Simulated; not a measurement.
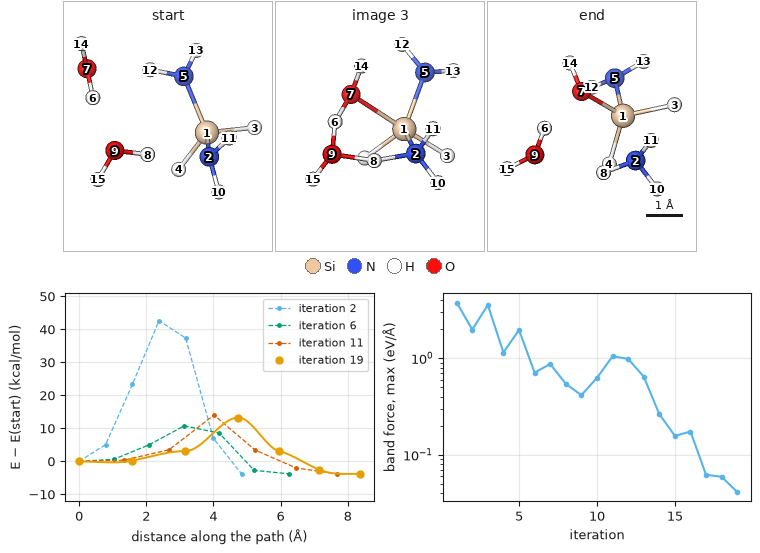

A nudged-elastic-band calculation for SiN$_{2}$H$_{10}$O$_{2}$. Images are numbered from 0 (start) to 6 (end). The plot follows the band through its iterations. The picture is a ball-and-stick view, seen at a tilt.

Level of theory: RKS PBE0-D4/def2-SVP.

The input:
```yaml
crystal:
  periodic: [false, false, false]
  atoms:
    - {symbol: Si, position_ang: [-1.093294, -0.318370, -1.252310]}
    - {symbol: N, position_ang: [-0.023553, -1.570910, -0.659467]}
    - {symbol: H, position_ang: [-1.542415, -0.509213, -2.661108]}
    - {symbol: H, position_ang: [-2.281243, -0.467886, -0.361994]}
    - {symbol: N, position_ang: [-0.249866, 1.150206, -1.217558]}
    - {symbol: H, position_ang: [0.886402, 1.042301, 1.720877]}
    - {symbol: O, position_ang: [0.818025, 1.977188, 1.438400]}
    - {symbol: H, position_ang: [0.557346, -1.070350, 1.037784]}
    - {symbol: O, position_ang: [0.872284, -0.726967, 1.906079]}
    - {symbol: H, position_ang: [-0.445759, -2.481306, -0.527736]}
    - {symbol: H, position_ang: [0.840225, -1.681271, -1.175735]}
    - {symbol: H, position_ang: [0.094229, 1.566876, -0.354463]}
    - {symbol: H, position_ang: [-0.402934, 1.829741, -1.942702]}
    - {symbol: H, position_ang: [1.710537, 2.324190, 1.486914]}
    - {symbol: H, position_ang: [0.260015, -1.064231, 2.563019]}
basis:
  gaussian: {orbitals: def2-SVP}
hamiltonian: {xc: pbe0, dispersion: d4}
neb:
  images: 5
  climbing: true
  max_iterations: 40
  initial_path: idpp
  final_atoms:
    - {symbol: Si, position_ang: [-0.343977, 0.403510, -0.838275]}
    - {symbol: N, position_ang: [0.100198, -1.731735, -0.152658]}
    - {symbol: H, position_ang: [0.078762, -0.205521, -2.127959]}
    - {symbol: H, position_ang: [-1.662994, 0.043736, -0.251033]}
    - {symbol: N, position_ang: [-0.584862, 2.051619, -1.406802]}
    - {symbol: H, position_ang: [0.857545, -0.168001, 1.915516]}
    - {symbol: O, position_ang: [0.842738, 0.700083, 0.325091]}
    - {symbol: H, position_ang: [0.107020, -1.779812, 0.867662]}
    - {symbol: O, position_ang: [0.734383, -0.881051, 2.571263]}
    - {symbol: H, position_ang: [-0.585184, -2.384657, -0.513069]}
    - {symbol: H, position_ang: [1.014551, -2.026009, -0.476456]}
    - {symbol: H, position_ang: [-1.291965, 2.640293, -0.994849]}
    - {symbol: H, position_ang: [-0.516558, 2.233228, -2.395028]}
    - {symbol: H, position_ang: [1.094842, 1.623995, 0.231970]}
    - {symbol: H, position_ang: [0.155503, -0.519680, 3.244624]}
```

Run as
```bash
dft run in.yaml --threads 8 --pin off --events-out ev --progress --plain --max-ram 19148MiB
```

> Judge this run.

The run is converged, with reservations. The band converged in 19 iterations. The largest component of the band force went from 3.8 to 0.041 eV/Å. The climbing image converged on the top of the path. The largest force component is 0.36 eV/Å at the start and 0.53 eV/Å at the end; unless such forces sit on atoms held in place, that end is no minimum, and the barrier measured from it can be far off. The first iteration put the highest image at 82.3 kcal/mol. The energy climbs by 13.3 kcal/mol to image 3 and then falls by 17.1 kcal/mol, so the end point sits at −3.7 kcal/mol.

The run behind this (15 atoms in its input) needed 4.9 min (wall time) on 8 threads of Intel Xeon at 2.5 GHz. The host was shared with other jobs. The program was a development build.
